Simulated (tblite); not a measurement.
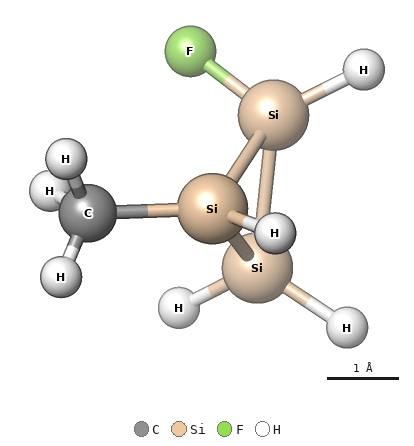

**Figure 1.** The structure (ball-and-stick view, seen at a tilt). Bond lengths as drawn: C–H 1.04 to 1.14 Å, C–Si 1.79 Å, F–Si 1.65 Å, H–Si 1.46 to 1.54 Å and Si–Si 2.22 to 2.27 Å.

**Run report: CH7FSi3, polarizability calculation**

CH7FSi3, SMILES C[SiH]1[SiH2][SiH]1F, computed with GFN1-xTB, R-SCC (tblite 0.8.0).

The geometry: force field.

Input (job.py):
```python
"""GFN1-xTB finite-field polarizability"""
import json
import numpy as np
from tblite.interface import Calculator
from tblite.library import ffi
from tblite.interface import symbols_to_numbers

symbols = list(map(str, np.loadtxt("geom.xyz", skiprows=2, usecols=0, dtype=str, ndmin=1)))
numbers = np.array(symbols_to_numbers(symbols))
positions = np.loadtxt("geom.xyz", skiprows=2, usecols=(1, 2, 3), ndmin=2) / 0.529177210903

def dipole(field):
    tb = Calculator("GFN1-xTB", numbers, positions, charge=0, uhf=0)
    tb.set("verbosity", 0)
    tb.set("accuracy", 0.1)
    tb.add("electric-field", ffi.new("double[3]", list(field)))
    return tb.singlepoint()

F = 0.01  # field step, atomic units
res = dipole([0.0, 0.0, 0.0])
alpha = np.array([(dipole(F * v).get('dipole') - dipole(-F * v).get('dipole')) / (2 * F) for v in np.eye(3)])
print(f"E = {res.get('energy'):.8f} Eh")
print("polarizability tensor (bohr^3)")
for row in alpha:
    print("".join(f"{v:12.4f}" for v in row))
w = np.linalg.eigvalsh((alpha + alpha.T) / 2)
print("principal values", np.round(w, 3), " isotropic %.3f" % w.mean())
out = {k: np.asarray(res.get(k)).tolist() for k in ("energy", "gradient", "charges", "dipole", "orbital-energies", "orbital-occupations")}
out.update(symbols=symbols, positions=(positions * 0.529177210903).tolist(), alpha=alpha.tolist())
json.dump(out, open("results.json", "w"))
```

File geom.xyz:
```
12
start geometry
C     -1.605600    -0.527800     0.796000
Si     0.024700     0.201800     0.820900
Si     1.420700    -0.774500    -0.676600
Si     0.770400     1.318800    -1.008100
F     -0.416200     1.447800    -2.152400
H     -1.721700    -1.394600     1.360900
H     -2.353300     0.216500     1.219200
H     -1.958800    -0.695900    -0.236700
H      0.633600     0.561000     2.185500
H      2.826900    -0.958800    -0.085500
H      0.814400    -1.920600    -1.358500
H      1.642000     2.471100    -0.830800
```

Run on 1 thread of Arm Neoverse V1, 24 GiB of memory available, shared host.

Launch command:
```bash
python job.py
```

The program's output:
```
E = -16.54592370 Eh
polarizability tensor (bohr^3)
    119.5311     -0.7728     -9.1344
     -0.7658    125.9132     -0.6980
     -9.0877     -0.6311    120.8835
principal values [111.002 125.982 129.344]  isotropic 122.109
```

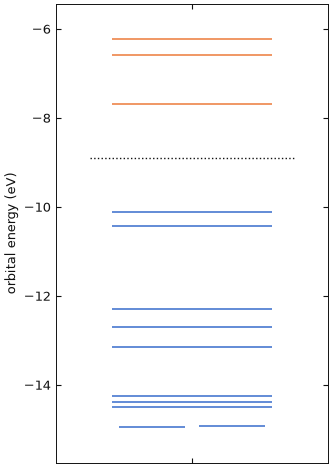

**Figure 2.** Orbital energies near the frontier; the dotted line parts filled from empty levels, and levels within 0.02 eV of each other stand side by side. Highest filled −10.11 eV, lowest empty −7.69 eV, 2.42 eV apart.

Summary:

```tsv
quantity	value
outcome	converged
total energy	−16.545924 hartree
basis functions	49
largest force	3.478 eV/Å
HOMO	−10.11 eV
LUMO	−7.69 eV
dipole moment	0.75 D
peak memory	0.068 GiB
```

Notes:

Settings chosen away from the usual ones: displacement. These settings are looser than, or depart from, a standard set-up, so the numbers are not reference values for this system.

The tblite run behind this (12 atoms in its input) took 0.22 s of wall time on one thread of Arm Neoverse V1. The machine was shared, so the time is rough.
